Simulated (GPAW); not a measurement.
# Near-edge structure at the Li K edge of LiFeN (P-6m2)

What does one-electron theory with a core hole give for the Li K edge of LiFeN (P-6m2)?

Calculated with GPAW 26.7.0; X-ray absorption from dipole matrix elements to empty bands, plane-wave PAW LDA.

### 1. Set-up

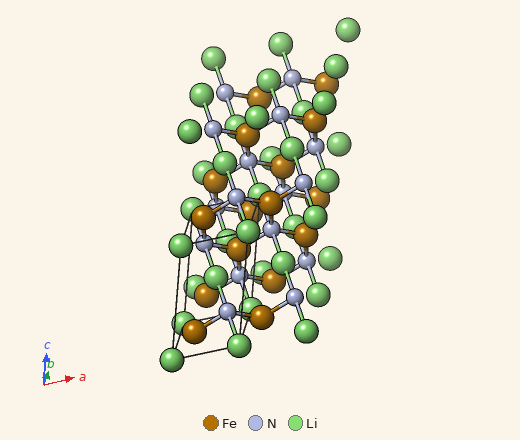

The cell as given, slightly off an axis (iron orange, nitrogen light blue, lithium green). 2×2×2 cells are drawn. Bonds to atoms that aren't drawn are left out. Some periodic images of atoms are drawn too.

As a file:

```cif
data_structure
_symmetry_space_group_name_H-M 'P-6m2'
_symmetry_Int_Tables_number 187
_cell_length_a 3.1006
_cell_length_b 3.1006
_cell_length_c 4.1453
_cell_angle_alpha 90.000
_cell_angle_beta 90.000
_cell_angle_gamma 120.000
_cell_volume 34.51
loop_
_atom_site_label
_atom_site_type_symbol
_atom_site_symmetry_multiplicity
_atom_site_Wyckoff_symbol
_atom_site_fract_x
_atom_site_fract_y
_atom_site_fract_z
_atom_site_occupancy
Fe1 Fe 1 d 0.33333 0.66667 0.50000 1
N1 N 1 b 0.00000 0.00000 0.50000 1
Li1 Li 1 a 0.00000 0.00000 0.00000 1
```

### 2. Ground state of the crystal

The ground state comes first: it tells whether the system has a gap, which decides how the excited electron is treated.

Input file scf.py:

```python
import numpy as np
from ase import Atoms
from ase.parallel import parprint, paropen
from gpaw import GPAW, PW, FermiDirac, Mixer, MixerDif, setup_paths
from gpaw.test import gen
setup_paths.insert(0, '.')
gen('Li', name='nch1s', xcname='LDA', corehole=(1, 0, 0), write_xml=True)
from gpaw.mpi import world
world.barrier()

atoms = Atoms('Fe2N2Li2',
    cell=[[1.55030017, 2.68519867, 0],
     [-1.55030017, 2.68519867, 4.145339],
     [3.10060035, 0, 4.145339]],
    scaled_positions=[[0.25, 0.41666667, 0.08333333],
     [0.75, 0.91666667, 0.58333333],
     [0.75, 0.25, 0.25],
     [0.25, 0.75, 0.75],
     [0, 0, 0],
     [0.5, 0.5, 0.5]],
    magmoms=[4.0, -4.0, 0.0, 0.0, 0.0, 0.0],
    pbc=True)
atoms.calc = calc = GPAW(legacy_gpaw=True, mode=PW(500, force_complex_dtype=True), xc='LDA', setups={4: 'nch1s'},
    kpts={'size': (5, 5, 5), 'gamma': True}, occupations=FermiDirac(0.05),
    charge=0, mixer=MixerDif(0.05, 8, 50), maxiter=150,
    convergence={'density': 0.0001, 'eigenstates': 1e-6}, txt='scf.txt')
energy = atoms.get_potential_energy() + calc.get_reference_energy()
ef = calc.get_fermi_level()
out = dict(energy=energy, fermi=ef, forces=atoms.get_forces().tolist(), magmoms=atoms.get_magnetic_moments().tolist())
parprint(f'all-electron energy {energy:.4f} eV, Fermi level {ef:.4f} eV')
ev = np.array([[calc.get_eigenvalues(k, s) for k in range(len(calc.get_ibz_k_points()))] for s in range(calc.get_number_of_spins())])
out['homo'], out['lumo'], out['counts'] = ev[ev < ef].max(), ev[ev > ef].min(), sorted(set((ev < ef).sum((0, 2)).tolist()))
out['filled'] = (ev[:, 0] < ef).sum(1).tolist()
import json
with paropen('out.json', 'w') as f:
    json.dump(out, f)
```

Started as:

```console
OMP_NUM_THREADS=1 mpirun -n 4 gpaw python scf.py
```

Numbers of over 12 decimals in the logs are rounded to 6 here.

The log of the run:

```text
Input parameters:
  convergence: {density: 0.0001,
                eigenstates: 1e-06}
  kpts: {gamma: True,
         size: (5, 5, 5)}
  maxiter: 150
  mixer: {backend: pulay,
          beta: 0.05,
          method: difference,
          nmaxold: 8,
          weight: 50}
  mode: {ecut: 500.0,
         force_complex_dtype: True,
         name: pw}
  occupations: {fixmagmom: False,
                name: fermi-dirac,
                width: 0.05}
  setups: {4: nch1s}

Initialize ...

[... PAW data sets ...]

Reference energy: -72456.845229  # eV

Spin-polarized calculation.
Initial magnetic moment: 0.000000

[... convergence settings ...]
Symmetries present (total): 1
  [... symmetry matrices ...]

125 k-points: 5 x 5 x 5 Monkhorst-Pack grid
63 k-points in the irreducible part of the Brillouin zone
       k-points in crystal coordinates                weights
   0:     0.00000000    0.00000000    0.00000000          1/125
   1:     0.00000000    0.00000000    0.20000000          2/125
   2:     0.00000000    0.00000000    0.40000000          2/125
   3:     0.00000000    0.20000000   -0.40000000          2/125
   4:     0.00000000    0.20000000   -0.20000000          2/125
   5:     0.00000000    0.20000000    0.00000000          2/125
   6:     0.00000000    0.20000000    0.20000000          2/125
   7:     0.00000000    0.20000000    0.40000000          2/125
   8:     0.00000000    0.40000000   -0.40000000          2/125
   9:     0.00000000    0.40000000   -0.20000000          2/125
          ...
  62:     0.40000000    0.40000000    0.40000000          2/125

Wave functions: Plane wave expansion
  Cutoff energy: 500.000 eV
  Number of coefficients (min, max): 1732, 1771
  Pulay-stress correction: 0.000000 eV/Ang^3 (de/decut=0.000000)
  Using FFTW library
  Wavefunction extrapolation:
    Improved wavefunction reuse through dual PAW basis

Occupation numbers: Fermi-Dirac:
  width: 0.0500  # eV

Eigensolver
   Davidson(niter=2)

Densities:
  Coarse grid: 16*27*27 grid
  Fine grid: 32*54*54 grid
  Total Charge: 0.000000

Density mixing:
  Method: difference
  Backend: pulay
  Linear mixing parameter: 0.05
  old densities: 8
  Width of damping distribution: 1.1
  Damping of long wavelength oscillations: 50

[... Hamiltonian set-up ...]
Number of atoms: 6
Number of atomic orbitals: 34
Number of bands in calculation: 21
Number of valence electrons: 28
Bands to converge: occupied

... initialized

Initializing position-dependent things.

Density initialized from atomic densities
Creating initial wave functions:
  21 bands from LCAO basis set

              Fe
             N

             Li

             N
        Fe

       Li

Atomic positions and initial magnetic moments

Positions:
   0 Fe    -0.000000    1.790132    2.072669    ( 0.0000,  0.0000,  4.0000)
   1 Fe     1.550300    4.475331    6.218008    ( 0.0000,  0.0000, -4.0000)
   2 N      1.550300    2.685199    2.072669    ( 0.0000,  0.0000,  0.0000)
   3 N      1.550300    2.685199    6.218008    ( 0.0000,  0.0000,  0.0000)
   4 Li     0.000000    0.000000    0.000000    ( 0.0000,  0.0000,  0.0000)
   5 Li     1.550300    2.685199    4.145339    ( 0.0000,  0.0000,  0.0000)

Unit cell:
           periodic     x           y           z      points  spacing
  1. axis:    yes    1.550300    2.685199    0.000000    16     0.1815
  2. axis:    yes   -1.550300    2.685199    4.145339    27     0.1669
  3. axis:    yes    3.100600    0.000000    4.145339    27     0.1669

  Lengths:   3.100600   5.176636   5.176636
  Angles:   62.492192  72.573612  72.573612

Effective grid spacing dv^(1/3) = 0.1809

iter:   1   -44.044902                   +0.0000
iter:   2   -43.588808   -0.55  -0.89    +0.0000
iter:   3   -42.795785   -0.74  -0.96    +0.0000
iter:   4   -42.673672   -1.75  -1.22    +0.0000
iter:   5   -42.748860   -1.20  -1.23    +0.0000
iter:   6   -43.018207   -1.35  -1.42    -0.0000
iter:   7   -43.047285   -1.25  -1.57    +0.0000
iter:   8   -42.987962   -1.79  -1.81    -0.0000
iter:   9   -42.996806   -2.33  -2.16    +0.0000
iter:  10   -43.017494   -2.60  -2.08    +0.0000
iter:  11   -42.985839   -2.44  -1.96    -0.0000
iter:  12   -42.986041   -3.22  -2.37    -0.0000
iter:  13   -42.984173c  -3.30  -2.46    -0.0000
iter:  14   -42.982491c  -3.28  -2.62    +0.0000
iter:  15   -42.982542c  -4.02  -3.17    +0.0000
iter:  16   -42.982522c  -3.91  -3.26    +0.0000
iter:  17   -42.982450c  -4.59  -3.32    -0.0000
iter:  18   -42.982387c  -4.86  -3.56    -0.0000
iter:  19   -42.982378c  -5.18  -3.91    +0.0000
iter:  20   -42.982362c  -5.44  -3.90    -0.0000
iter:  21   -42.982354c  -5.58  -4.01c   -0.0000
iter:  22   -42.982326c  -5.77  -4.18c   +0.0000
iter:  23   -42.982334c  -6.02c -4.25c   +0.0000

Converged after 23 iterations.

Dipole moment: (-5.243794, 3.027507, 0.000000) |e|*Ang

Total magnetic moment: (0.000000, 0.000000, 0.000000)
Local magnetic moments:
   0 Fe ( 0.000000,  0.000000,  0.727316)
   1 Fe ( 0.000000,  0.000000, -0.727316)
   2 N  ( 0.000000,  0.000000, -0.012372)
   3 N  ( 0.000000,  0.000000,  0.012372)
   4 Li ( 0.000000,  0.000000,  0.000000)
   5 Li ( 0.000000,  0.000000,  0.000000)

Energy contributions relative to reference atoms: (reference = -72456.845229)

Kinetic:        +24.603454
Potential:      -23.656343
External:        +0.000000
XC:             -44.051260
Entropy (-ST):   -0.031411
Local:           +0.137521
SIC:             +0.000000
--------------------------
Free energy:    -42.998040
Extrapolated:   -42.982334

Spin contamination: 0.812969 electrons
Showing only first 2 kpts
                      Up                     Down
 Kpt  Band  Eigenvalues  Occupancy  Eigenvalues  Occupancy
  0    12      4.55119    1.00000      4.55119    1.00000
  0    13      4.88486    0.99659      4.88486    0.99659
  0    14      4.92741    0.99205      4.92741    0.99205
  0    15      5.47186    0.00232      5.47186    0.00232

  1    12      4.54181    1.00000      4.54200    1.00000
  1    13      4.72410    0.99986      4.72394    0.99986
  1    14      5.32255    0.04411      5.32248    0.04417
  1    15      5.84776    0.00000      5.84773    0.00000

Fermi level: 5.16875

No gap
No difference between direct/indirect transitions

Forces in eV/Ang:
  0 Fe   -0.00365    0.00210   -0.00503
  1 Fe   -0.00364    0.00210    0.00503
  2 N     0.00832   -0.00479   -0.04194
  3 N     0.00833   -0.00480    0.04194
  4 Li   -0.00217    0.00125   -0.00000
  5 Li   -0.00166    0.00096   -0.00000
Scalar-relativistic atomic LDA calculation for Li (Lithium, Z=3)
Core hole in 1s state (1s occupation: 2.0)
300 radial gridpoints.
|------------------------------------------------|
|------------------------------------------------|
[... the atom generator's iteration count ...]

Energy contributions:
-------------------------
Kinetic:       +7.239206
XC:            -1.652020
Potential:    -12.922674
-------------------------
Total:         -7.335488

state      eigenvalue         ekin         rmax
-----------------------------------------------
1s^2.0 :    -1.878344     3.502985        0.365
2s^1.0 :    -0.105610     0.233235        3.124
2p^0.0 :    -0.041382     0.137004        3.898
-----------------------------------------------
(units: Bohr and Hartree)

Generating PAW setup
Kinetic energy of the core from tauc = 7.006868
Cutoffs:
rc(s)=2.000
rc(p)=2.000
rc(d)=2.000
rc(vbar)=1.800
rc(comp)=2.000
rc(nct)=2.000

Kinetic energy of the core states: 7.005971
Charge: 0.0
Core electrons: 2.0
Valence electrons: 1.0
Pseudo-core charge: 0.168869
Shape function alpha=2.500
Pseudo-electron charge 1.164086
state    eigenvalue         norm
--------------------------------
2s(1) :    -0.105610     0.995217
*s    :     0.894390
2p(0) :    -0.041382     0.995581
*p    :     0.958618
*d    :     0.000000
--------------------------------

Diagonalizing with gridspacing h=0.050

state   all-electron     PAW
-------------------------------
2s:      -0.105610    -0.105589
2p:      -0.041382    -0.041286
*d:                    0.026692
*f:                    0.061621
-------------------------------
all-electron energy -72499.8276 eV, Fermi level 5.1688 eV
```

It took 33 s on 4 MPI ranks of Intel Xeon Platinum 8488C (Sapphire Rapids), shared host; peak memory 0.25 GiB.

The mesh shows no gap, so the system is treated as a metal and the core electron is put at the Fermi level (neutral cell).

Site moments (μB): 0.73, -0.73, -0.01, 0.01, 0.00, 0.00.

### 3. Reference energy of the supercell

The photon energy needs a difference of total energies, so the cell and mesh of the coming hole run are first run without a hole.

scf.py, as its differences from that of step 2:

```diff
@@ -10,16 +10,28 @@
 
-atoms = Atoms('Fe2N2Li2',
-    cell=[[1.55030017, 2.68519867, 0],
-     [-1.55030017, 2.68519867, 4.145339],
-     [3.10060035, 0, 4.145339]],
-    scaled_positions=[[0.25, 0.41666667, 0.08333333],
-     [0.75, 0.91666667, 0.58333333],
-     [0.75, 0.25, 0.25],
-     [0.25, 0.75, 0.75],
+atoms = Atoms('Fe6N6Li6',
+    cell=[[4.65090052, -2.68519867, 0],
+     [0, 5.37039733, 4.145339],
+     [-0, -5.37039733, 4.145339]],
+    scaled_positions=[[0, 0.41666667, 0.08333333],
+     [0.66666667, 0.08333333, 0.41666667],
+     [0.33333333, 0.75, 0.75],
+     [0.33333333, 0.25, 0.25],
+     [0, 0.91666667, 0.58333333],
+     [0.66666667, 0.58333333, 0.91666667],
+     [0.33333333, 0.58333333, 0.91666667],
+     [0, 0.25, 0.25],
+     [0.66666667, 0.91666667, 0.58333333],
+     [0.33333333, 0.08333333, 0.41666667],
+     [0, 0.75, 0.75],
+     [0.66666667, 0.41666667, 0.08333333],
      [0, 0, 0],
-     [0.5, 0.5, 0.5]],
-    magmoms=[4.0, -4.0, 0.0, 0.0, 0.0, 0.0],
+     [0.66666667, 0.66666667, 0.33333333],
+     [0.33333333, 0.33333333, 0.66666667],
+     [0.33333333, 0.83333333, 0.16666667],
+     [0, 0.5, 0.5],
+     [0.66666667, 0.16666667, 0.83333333]],
+    magmoms=[4.0, 4.0, 4.0, -4.0, -4.0, -4.0, 0.0, 0.0, 0.0, 0.0, 0.0, 0.0, 0.0, 0.0, 0.0, 0.0, 0.0, 0.0],
     pbc=True)
-atoms.calc = calc = GPAW(legacy_gpaw=True, mode=PW(500, force_complex_dtype=True), xc='LDA', setups={4: 'nch1s'},
-    kpts={'size': (5, 5, 5), 'gamma': True}, occupations=FermiDirac(0.05),
+atoms.calc = calc = GPAW(legacy_gpaw=True, mode=PW(500, force_complex_dtype=True), xc='LDA', setups={12: 'nch1s'},
+    kpts={'size': (4, 4, 4), 'gamma': True}, occupations=FermiDirac(0.1),
     charge=0, mixer=MixerDif(0.05, 8, 50), maxiter=150,
```

The log of the run:

```text
Input parameters:
  convergence: {density: 0.0001,
                eigenstates: 1e-06}
  kpts: {gamma: True,
         size: (4, 4, 4)}
  maxiter: 150
  mixer: {backend: pulay,
          beta: 0.05,
          method: difference,
          nmaxold: 8,
          weight: 50}
  mode: {ecut: 500.0,
         force_complex_dtype: True,
         name: pw}
  occupations: {fixmagmom: False,
                name: fermi-dirac,
[...]
2s(1) :    -0.105610     0.995217
*s    :     0.894390
2p(0) :    -0.041382     0.995581
*p    :     0.958618
*d    :     0.000000
--------------------------------

Diagonalizing with gridspacing h=0.050

state   all-electron     PAW
-------------------------------
2s:      -0.105610    -0.105589
2p:      -0.041382    -0.041286
*d:                    0.026692
*f:                    0.061621
-------------------------------
all-electron energy -217499.4752 eV, Fermi level 5.1535 eV
[key lines of the parts left out:]
Converged after 65 iterations.
Dipole moment: (-0.000622, 0.000348, 0.000002) |e|*Ang
Free energy:   -129.155248
Fermi level: 5.15354
```

It took 6.5 min on 4 MPI ranks; peak memory 0.54 GiB; 26 min of CPU time.

Reference energy: -217499.475 eV with the cores included.

(Part 1 of 2 ends here.)

[Banner, clock and machine lines of the logs are left out without a mark of their own.]

[Logs are printed without paths, hosts, clocks, repeated set-up lines and the standing remarks that a program may print on its own settings, such as how far it seeks lower states.]

[Hosts, paths, dates, database ids (printed as entryN), source tags and the programs' standing remarks are cut or masked in the printed files.]

[Lists of maxima count a maximum above −3 eV only where it reaches 4 % of the highest in the window and stands out from its surroundings by 2 % of it (1.5 % where it reaches 55 %); shoulders and weaker maxima are passed over, and of the rest the first, up to two pre-edge ones and the few strongest are named.]
